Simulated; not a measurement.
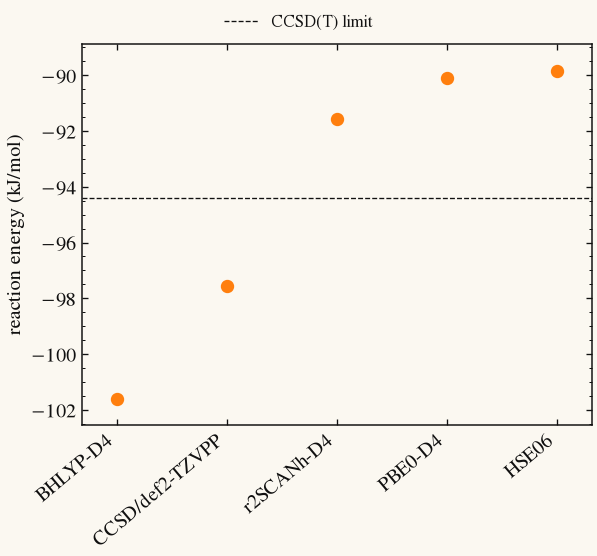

Electronic reaction energy of ZnSiH₃OBr ([ZnH][O][SiH2]Br) + CH₄FGaOS (C[O][Ga]([F])[SH]) → ZnSiH₃OF (F[SiH2][O][ZnH]) + CH₄BrGaOS (C[O][Ga]([SH])[Br]) (SMILES in brackets) at several levels (functionals in def2-TZVPP unless a basis is named), isolated molecules at PBE0-D4 triple-zeta geometries, minima by their frequencies, no zero-point or thermal terms. The line is frozen-core CCSD(T) at the basis limit (MP2 extrapolated from triple and quadruple zeta, plus CCSD(T) less MP2 in a smaller set). Choice of cores on heavy atoms: Zn/Cu 3s3p. No dispersion term is added to HSE06. The distance of CCSD/def2-TZVPP to the limit includes basis error.

**Which level comes closest to the line (CCSD(T) limit), and which misses most?**

Closest r2SCANh-D4 (−91.6 kJ/mol), against −94.4 kJ/mol; farthest BHLYP-D4 (−101.6 kJ/mol).

**What do zero-point energy and temperature add?**

Zero-point change 1.5 kJ/mol; at 298.15 K and 1 bar the CCSD(T) limit plus thermal terms gives an enthalpy of reaction of −92.8 and a free energy of −93.1 kJ/mol (harmonic PBE0-D4 modes, ideal gas).

Note: no scalar relativity up to krypton; outer-core shells are correlated without core-valence functions, which makes the correlated values less sure; one conformer of each flexible molecule.
